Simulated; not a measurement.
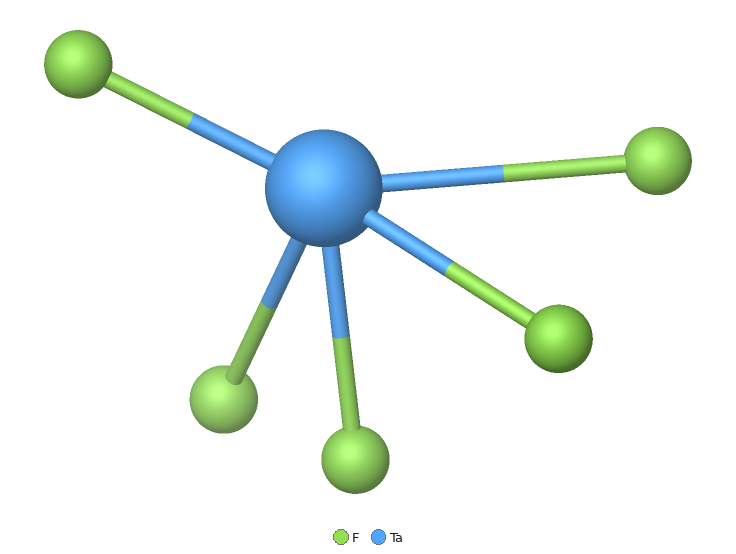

The structure as it stands in the input.

The calculation was set up as follows.

```yaml
crystal:
  periodic: [false, false, false]
  atoms:
    - {symbol: F, position_ang: [-1.145300, -1.657400, -0.108900]}
    - {symbol: Ta, position_ang: [0.629800, -0.087300, 0.346500]}
    - {symbol: F, position_ang: [1.868900, -1.530800, 1.032800]}
    - {symbol: F, position_ang: [-0.948200, -0.491400, -1.001700]}
    - {symbol: F, position_ang: [0.096300, 1.598300, -1.025400]}
    - {symbol: F, position_ang: [-0.459400, 2.104600, 0.710500]}
basis:
  gaussian: {orbitals: def2-SVP}
hamiltonian: {xc: pbe, dispersion: d4}
relax: {f_tol: 0.03, max_steps: 200}
```

It was started with:

```sh
dft run in.yaml --threads 4 --pin off --events-out ev --progress --plain --max-ram 10444MiB
```

What the program printed (its end):

```
mean field -15123.26851561 eV, -555.7698670292 hartree, gradient 1.0e-5 eV, S^2 0.000000; 1 other end points of the search recorded, 0 dependent functions left out
the calculation of the forces begins
reference -15123.26858097 eV, -555.7698694310 hartree; 29, 29 occupied and 73, 73 virtual orbitals, 1044 factors
Total energy: -15123.37025105 eV, -555.7736057375 hartree
Atom 0 at    -0.963729    -1.357743     0.914592 Å, force     0.017738     0.019655    -0.019196 eV/Å
Atom 1 at     0.006290    -0.011560    -0.008352 Å, force     0.020886    -0.005010    -0.016793 eV/Å
Atom 2 at     1.604086    -0.911224     0.355461 Å, force    -0.011862     0.003412     0.008044 eV/Å
Atom 3 at    -0.933138    -0.396914    -1.577157 Å, force    -0.001801     0.002200     0.004335 eV/Å
Atom 4 at     0.979884     1.344031    -0.913953 Å, force    -0.021597    -0.026814     0.011375 eV/Å
Atom 5 at    -0.651292     1.269410     1.183210 Å, force    -0.003365     0.006558     0.012235 eV/Å
Dipole moment:    -0.002228    -0.002715    -0.003014 e Å
```

Cost: a run of the calculation behind this (6 atoms in its input) took 18 s of wall time on 4 threads of Intel Xeon Platinum 8488C. The host was shared, so the time is rough. The program was a development build.
